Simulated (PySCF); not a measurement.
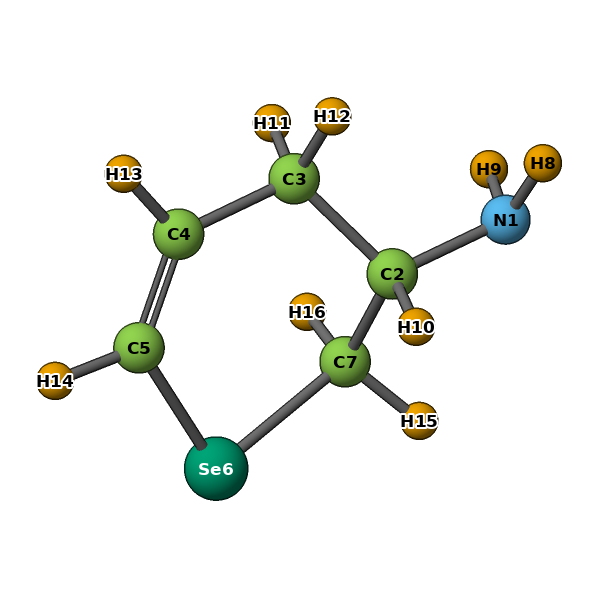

The questions are on isotropic NMR shieldings of the H atoms. Computed geometry: GFN2-xTB optimisation. No frequency run is at hand to confirm it as a minimum. Level of theory: GIAO PBE0/pcSseg-1 NMR shielding, non-relativistic, gas phase (PySCF 2.14.0).

List the isotropic NMR shieldings of the H atoms.

```tsv
atom	σ (ppm)
H8	30.65
H9	31.35
H10	28.59
H11	29.68
H12	29.49
H13	25.71
H14	25.48
H15	28.94
H16	28.97
```

The geometry is semi-empirical. Around Se such bond lengths and angles can be off by a tenth of an ångström or more and by several degrees, and values that hang on the shape move with them.

Run time: the PBE0/pcSseg-1 NMR shielding run behind this (16 atoms in its input) took 21 s on one thread (processor not recorded).
